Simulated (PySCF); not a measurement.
## What a change does: excited-state calculation on C$_{2}$H$_{7}$Al

System: C$_{2}$H$_{7}$Al.
Method of run 1: TDDFT PBE0/6-31G*, vertical, gas phase, core orbitals frozen in the response (PySCF 2.14.0).

The geometry comes from this level: PBE0-D3(BJ)/def2-SVP. Text and figures count atoms from 1; the logs count them from 0 in places.

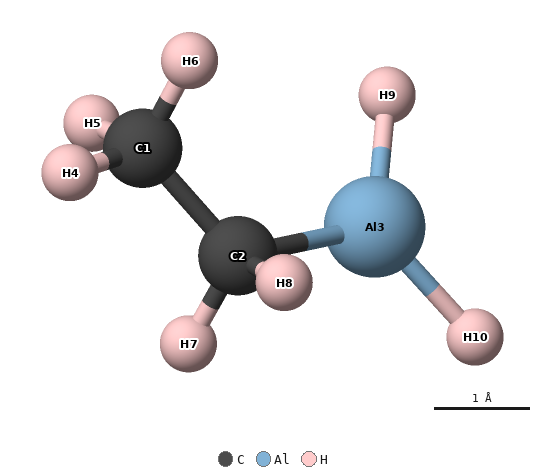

Fig. 1: The input geometry (ball-and-stick view, seen at a tilt; atoms are numbered from 1 in the order of the input). Sticks mark near contacts. Bond lengths as drawn: Al–C 1.96 Å, Al–H 1.60 Å, C–C 1.53 Å and C–H 1.10 to 1.11 Å.

## Input, run 1
```
{"job": {"kind": "uv", "xc": "PBE0", "basis": "6-31G*"}, "charge": 0, "multiplicity": 1}
C     -1.217279    -0.052658     0.543390
C     -0.190657     0.258176    -0.544721
Al     1.688422    -0.178309    -0.172847
H     -2.243568     0.218422     0.244688
H     -1.000396     0.488674     1.478434
H     -1.230349    -1.124364     0.800522
H     -0.223291     1.331413    -0.816946
H     -0.456715    -0.255783    -1.489402
H      2.124206    -0.854753     1.205124
H      2.799804     0.148379    -1.269418
```

The first line tells a small driver script what to run in PySCF; the rest is the geometry in Å.

Command:
```bash
OMP_NUM_THREADS=1 python <driver script> task.json out
```

Hardware: 1 CPU thread, shared host.

## Output (run 1)
```
coarse grid: 8136 points
cycle   1  E = -322.5824185688  dE = -1.349e-01  |g| = 3.794e-01  |ddm| = 2.441e+00
cycle   2  E = -322.5662841384  dE =  1.613e-02  |g| = 4.490e-01  |ddm| = 7.621e-01
cycle   3  E = -322.6225848216  dE = -5.630e-02  |g| = 2.520e-02  |ddm| = 4.362e-01
cycle   4  E = -322.6227817547  dE = -1.969e-04  |g| = 8.240e-03  |ddm| = 3.730e-02
cycle   5  E = -322.6227977954  dE = -1.604e-05  |g| = 3.078e-03  |ddm| = 9.575e-03
cycle   6  E = -322.6228002008  dE = -2.405e-06  |g| = 1.585e-04  |ddm| = 2.491e-03
final grid: 71912 points
cycle   7  E = -322.5902305475  dE = -6.385e-06  |g| = 5.921e-03  |ddm| = 1.142e-02
cycle   8  E = -322.5902255519  dE =  4.996e-06  |g| = 7.360e-03  |ddm| = 1.187e-02
cycle   9  E = -322.5902402406  dE = -1.469e-05  |g| = 2.462e-04  |ddm| = 6.496e-03
cycle  10  E = -322.5902402545  dE = -1.382e-08  |g| = 8.761e-05  |ddm| = 2.695e-04
cycle  11  E = -322.5902402564  dE = -1.891e-09  |g| = 1.468e-05  |ddm| = 7.869e-05
cycle  12  E = -322.5902402564  dE = -5.991e-11  |g| = 1.620e-06  |ddm| = 1.895e-05
converged SCF energy = -322.5902402564

Static polarisability (au): isotropic 45.096, principal 35.816 45.345 54.129

Singlet excitations
state   eV       nm        f      main configurations
  1   4.6956    264.0   0.00068   H->L 0.99
  2   5.4377    228.0   0.00000   H-1->L 1.00
  3   7.1375    173.7   0.00051   H-2->L 0.89, H->L+1 0.10
  4   7.3822    168.0   0.18001   H->L+1 0.86, H-2->L 0.10
  5   7.6940    161.1   0.01050   H-3->L 0.98
  6   8.0705    153.6   0.00005   H-1->L+1 0.96
  7   8.4317    147.0   0.02954   H->L+2 0.92
  8   8.5169    145.6   0.10620   H-4->L 0.97
  9   8.5484    145.0   0.01141   H->L+3 0.86
 10   9.2151    134.5   0.00494   H-2->L+1 0.95

Triplet excitations (Tamm-Dancoff, eV): 4.3935 4.9786 6.4871 6.9600
```

For run 2 the input was changed thus:
```diff
-"basis": "6-31G*"
+"basis": "def2-TZVP"
```

Predict how the results change.

The total energy of run 2 is 35.1 kcal/mol lower, which measures the change of settings and not a stability. The HOMO goes from −7.40 to −7.53 eV. The LUMO goes from −1.24 to −1.31 eV. The lowest excitation goes from 4.70 to 4.77 eV. The strongest computed line goes from 7.38 to 6.94 eV (the strongest in each run, whichever transition that is). The number of SCF iterations is the same. The basis functions go from 60 to 141.

## Output (run 2)
```
coarse grid: 8136 points
cycle   1  E = -322.6114592042  dE = -1.424e-01  |g| = 3.904e-01  |ddm| = 2.108e+00
cycle   2  E = -322.5908822396  dE =  2.058e-02  |g| = 4.791e-01  |ddm| = 6.545e-01
cycle   3  E = -322.6520468172  dE = -6.116e-02  |g| = 3.242e-02  |ddm| = 3.810e-01
cycle   4  E = -322.6523332121  dE = -2.864e-04  |g| = 9.910e-03  |ddm| = 3.799e-02
cycle   5  E = -322.6523509569  dE = -1.774e-05  |g| = 3.537e-03  |ddm| = 7.967e-03
cycle   6  E = -322.6523538972  dE = -2.940e-06  |g| = 6.389e-04  |ddm| = 2.295e-03
final grid: 71912 points
cycle   7  E = -322.6462157971  dE = -2.388e-05  |g| = 5.934e-03  |ddm| = 2.852e-02
cycle   8  E = -322.6462104315  dE =  5.366e-06  |g| = 7.398e-03  |ddm| = 8.851e-03
cycle   9  E = -322.6462245809  dE = -1.415e-05  |g| = 3.265e-04  |ddm| = 5.083e-03
cycle  10  E = -322.6462246037  dE = -2.278e-08  |g| = 1.407e-04  |ddm| = 3.062e-04
cycle  11  E = -322.6462246082  dE = -4.469e-09  |g| = 2.739e-05  |ddm| = 9.006e-05
cycle  12  E = -322.6462246084  dE = -1.927e-10  |g| = 2.909e-06  |ddm| = 2.407e-05
converged SCF energy = -322.6462246084

Static polarisability (au): isotropic 53.352, principal 44.449 52.822 62.784

Singlet excitations
state   eV       nm        f      main configurations
  1   4.7656    260.2   0.00114   H->L 0.99
  2   5.4092    229.2   0.00000   H-1->L 1.00
  3   6.9363    178.7   0.09138   H->L+1 0.94
  4   7.1958    172.3   0.02716   H-2->L 0.95
  5   7.7128    160.8   0.00146   H-1->L+1 0.93
  6   7.7446    160.1   0.01158   H-3->L 0.98
  7   7.8744    157.5   0.01839   H->L+2 0.92
  8   7.9364    156.2   0.07159   H->L+3 0.85
  9   8.4741    146.3   0.06346   H-4->L 0.92
 10   8.7895    141.1   0.08259   H->L+4 0.49, H-1->L+3 0.26, H-1->L+2 0.18

Triplet excitations (Tamm-Dancoff, eV): 4.4526 4.8864 6.2909 6.9836
```

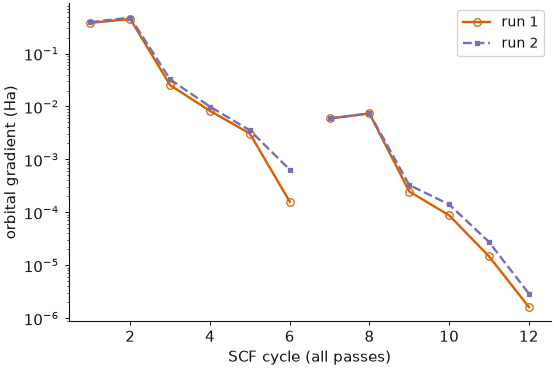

Fig. 2: Convergence of the two runs: orbital gradient against the SCF cycle. A break in a curve parts two SCF passes (coarse and final grid). Run 1 takes 12 cycles in all, and run 2 takes 12.

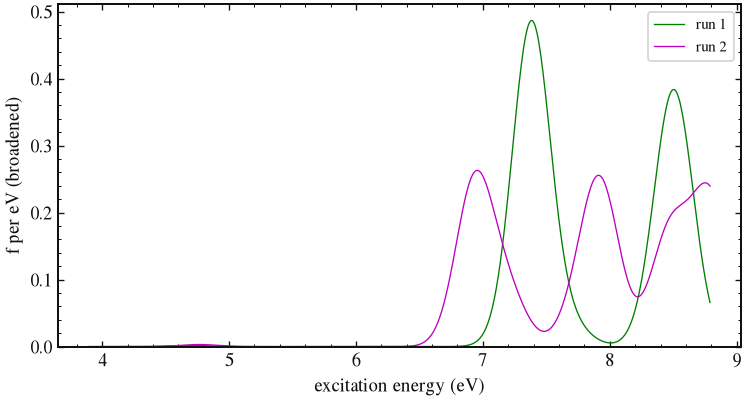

Fig. 3: Absorption of the two runs from their computed states, each broadened by a Gaussian of 0.35 eV full width; the range ends where the shorter list of states ends.

## The two runs side by side

| quantity | run 1 | run 2 |
| --- | --- | --- |
| outcome | converged | converged |
| total energy (hartree) | −322.590240 | −322.646225 |
| HOMO (eV) | −7.40 | −7.53 |
| LUMO (eV) | −1.24 | −1.31 |
| dipole moment (D) | 0.74 | 0.76 |
| lowest excitation (eV) | 4.70 | 4.77 |
| SCF iterations | 12 | 12 |
| strongest computed line (eV) | 7.38 | 6.94 |
| basis functions | 60 | 141 |
| wall time (shared host) | 3 s | 8 s |

Hardware used for the timed runs behind this: one thread of Arm Neoverse V2. The machines were shared with other jobs.
